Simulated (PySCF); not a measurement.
**Run report: C2H5FO2Si, spin–spin coupling calculation**

The run: spin–spin coupling calculation of C2H5FO2Si, SMILES CC(=O)O[SiH2]F. Method and program: OPBE/IGLO-II indirect spin-spin coupling, non-relativistic, gas phase (PySCF 2.14.0).

Some settings of this run were made unusual or wrong on purpose. The geometry comes from this level: GFN2-xTB. Figures and captions count atoms from 1; the log counts them from 0 in places.

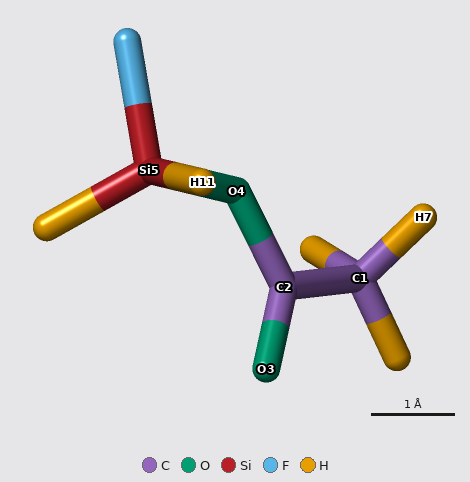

Figure 1. The structure as given in the input (stick view, seen at a tilt; atoms are numbered from 1 in the order of the input). Bond lengths as drawn: C–C 1.50 Å, C–H 1.09 Å, C–O 1.20 to 1.33 Å, F–Si 1.60 Å, H–Si 1.45 Å and O–Si 1.65 Å.

## Input file
```
{"job": {"kind": "j", "xc": "OPBE", "basis": "IGLO-II", "grid": 0, "scf": {"max_cycle": 85}}, "charge": 0, "multiplicity": 1}
C     -1.931403    -0.218064     0.228765
C     -0.576212    -0.293770    -0.409615
O     -0.334745    -0.769263    -1.484120
O      0.373717     0.237928     0.359787
Si     1.972634     0.328775    -0.018406
F      2.494297     1.056643     1.305984
H     -2.174773     0.822966     0.429094
H     -2.676782    -0.659452    -0.425259
H     -1.908476    -0.744054     1.180495
H      2.573179    -0.987431    -0.062269
H      2.193990     1.228393    -1.130420
```

The first line tells a small driver script what to run in PySCF; the rest is the geometry in Å.

Hardware: 1 CPU thread, shared host.

Command:
```bash
OMP_NUM_THREADS=1 python <driver script> task.json out
```

## What the program printed
```
final grid: 10160 points
cycle   1  E = -618.7125277033  dE =  8.309e-01  |g| = 1.149e+00  |ddm| = 2.683e+00
cycle   2  E = -617.8766483179  dE =  8.359e-01  |g| = 2.389e+00  |ddm| = 2.233e+00
cycle   3  E = -618.8890109809  dE = -1.012e+00  |g| = 5.069e-01  |ddm| = 1.794e+00
cycle   4  E = -618.9368921515  dE = -4.788e-02  |g| = 1.518e-01  |ddm| = 3.612e-01
cycle   5  E = -618.9403854708  dE = -3.493e-03  |g| = 5.343e-02  |ddm| = 1.009e-01
cycle   6  E = -618.9409927457  dE = -6.073e-04  |g| = 1.049e-02  |ddm| = 3.671e-02
cycle   7  E = -618.9410179910  dE = -2.525e-05  |g| = 1.400e-03  |ddm| = 7.651e-03
cycle   8  E = -618.9410183190  dE = -3.280e-07  |g| = 6.411e-04  |ddm| = 1.611e-03
cycle   9  E = -618.9410184125  dE = -9.344e-08  |g| = 1.388e-04  |ddm| = 5.998e-04
cycle  10  E = -618.9410184164  dE = -3.951e-09  |g| = 3.339e-05  |ddm| = 1.248e-04
cycle  11  E = -618.9410184166  dE = -1.594e-10  |g| = 1.642e-05  |ddm| = 3.021e-05
converged SCF energy = -618.9410184166

Indirect spin-spin couplings (Hz)
  i      j    bonds     total        FC       PSO       DSO        SD
  0 C    1 C    1     49.954    51.233    -1.584     0.305         -
  0 C    2 O    2     -1.849    -3.038     1.147     0.043         -
  0 C    3 O    2    -18.886   -19.407     0.536    -0.015         -
  0 C    4 Si   3     -3.112    -2.927    -0.140     0.061    -0.105
  0 C    5 F    4      0.205    -0.000     0.317    -0.205     0.094
  0 C    6 H    1    103.971   102.337     0.887     0.748         -
  0 C    7 H    1    112.303   110.869     0.713     0.721         -
  0 C    8 H    1    103.861   102.226     0.889     0.746         -
  0 C    9 H    4      0.334     0.372     0.220    -0.258         -
  0 C   10 H    4      0.335     0.372     0.220    -0.258         -
  1 C    2 O    1     39.682    28.064    11.739    -0.121         -
  1 C    3 O    1     36.138    31.039     5.301    -0.202         -
  1 C    4 Si   2      1.046     0.952     0.065     0.022     0.008
  1 C    5 F    3      2.352     1.084     0.998    -0.389     0.660
  1 C    6 H    2     -8.687    -8.679    -0.152     0.145         -
  1 C    7 H    2     -5.690    -5.365    -0.413     0.088         -
  1 C    8 H    2     -8.666    -8.659    -0.152     0.145         -
  1 C    9 H    3     -0.124     0.021    -0.030    -0.116         -
  1 C   10 H    3     -0.125     0.021    -0.030    -0.116         -
  2 O    4 Si   3      2.013     1.865     0.046     0.003     0.098
  2 O    5 F    4     -2.654     0.088    -2.342     0.218    -0.619
  2 O    6 H    3     -0.672    -0.908    -0.029     0.265         -
  2 O    7 H    3     -0.150    -0.638     0.463     0.025         -
  2 O    8 H    3     -0.661    -0.897    -0.029     0.265         -
  3 O    4 Si   1    -24.012   -19.127    -5.391     0.080     0.425
  3 O    5 F    2    -12.531   -13.674     2.100    -0.014    -0.943
  3 O    6 H    3      0.657     0.585     0.149    -0.077         -
  3 O    7 H    3     -7.156    -7.270    -0.126     0.240         -
  3 O    8 H    3      0.664     0.591     0.149    -0.076         -
  3 O    9 H    2     -4.059    -4.217     0.019     0.138         -
  3 O   10 H    2     -4.031    -4.189     0.020     0.138         -
  4 Si   5 F    1    425.926   357.802    74.304    -0.283    -5.897
  4 Si   6 H    4      0.252     0.312    -0.202     0.184    -0.042
  4 Si   7 H    4     -2.527    -2.489    -0.264     0.256    -0.030
  4 Si   8 H    4      0.254     0.314    -0.202     0.184    -0.042
  4 Si   9 H    1   -230.157  -230.502     1.385    -0.448    -0.592
  4 Si  10 H    1   -229.931  -230.277     1.385    -0.448    -0.591
  5 F    9 H    2     37.794    40.486    -0.484    -1.466    -0.742
  5 F   10 H    2     37.626    40.319    -0.487    -1.464    -0.742
  6 H    7 H    2    -12.911   -12.899     2.648    -2.660         -
  6 H    8 H    2    -18.008   -18.058     2.437    -2.387         -
  7 H    8 H    2    -12.955   -12.944     2.641    -2.652         -
  9 H   10 H    2     23.819    24.578     1.874    -2.633         -
```

## Outcome

```csv
quantity,value
outcome,converged
total energy,−618.941018 hartree
HOMO,−6.56 eV
LUMO,−1.10 eV
dipole moment,0.99 D
wall time,13 s
peak memory,0.49 GiB
```

## What went wrong

Some settings of this run were drawn to be unusual or wrong; see grid = 0. It converged; results that depend on the unusual settings are not reference values.

Hardware: one thread of Arm Neoverse V1. The machine was shared with other jobs.
